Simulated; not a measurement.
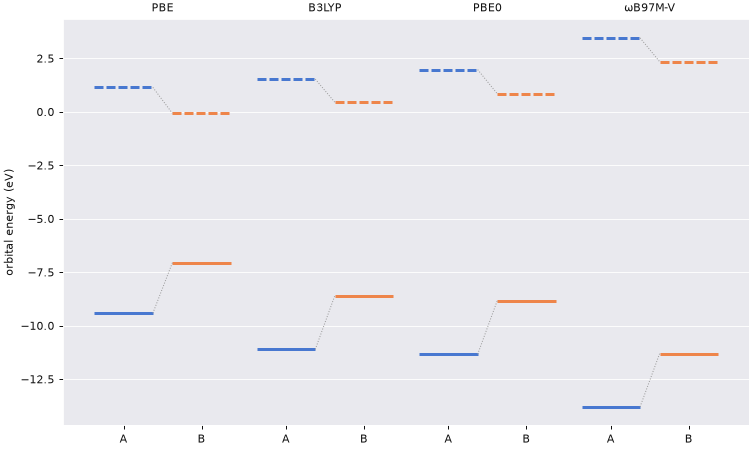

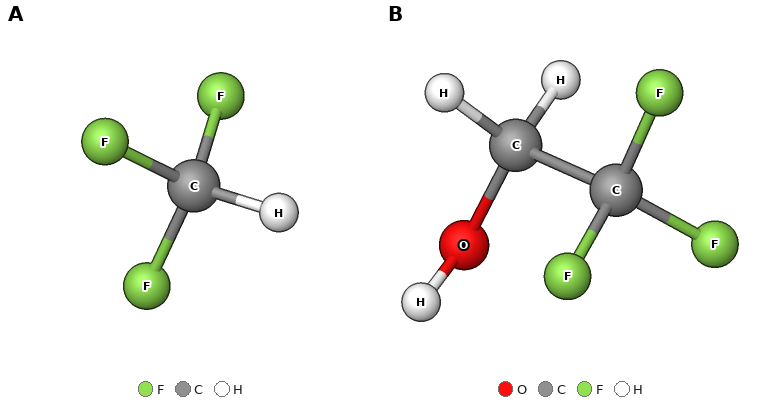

One change: A, CHF₃ (SMILES FC(F)F), becomes B, C₂H₃F₃O (SMILES OCC(F)(F)F). H on C is replaced by CH₃O (bound through C). HOMO (solid) and LUMO (dashed) computed in def2-TZVPP at PBE0-D4/def2-TZVP geometries, both minima by their frequencies, gas phase. Empty levels above zero depend strongly on the basis.

**What does the change do to HOMO and LUMO?**

PBE: the HOMO rises by 2.35 eV, the LUMO falls by 1.21 eV, and the separation goes from 10.56 to 7.00 eV. B3LYP: the HOMO rises by 2.50 eV, the LUMO falls by 1.08 eV, and the separation goes from 12.64 to 9.06 eV. PBE0: the HOMO rises by 2.49 eV, the LUMO falls by 1.12 eV, and the separation goes from 13.31 to 9.70 eV. ωB97M-V: the HOMO rises by 2.48 eV, the LUMO falls by 1.11 eV, and the separation goes from 17.25 to 13.66 eV.

**Do the functionals agree on the effect?**

They agree on the direction for both levels; the HOMO shift lies between 2.35 and 2.50 eV and the LUMO shift between −1.21 and −1.08 eV, while the separations themselves differ by up to 6.7 eV between functionals.
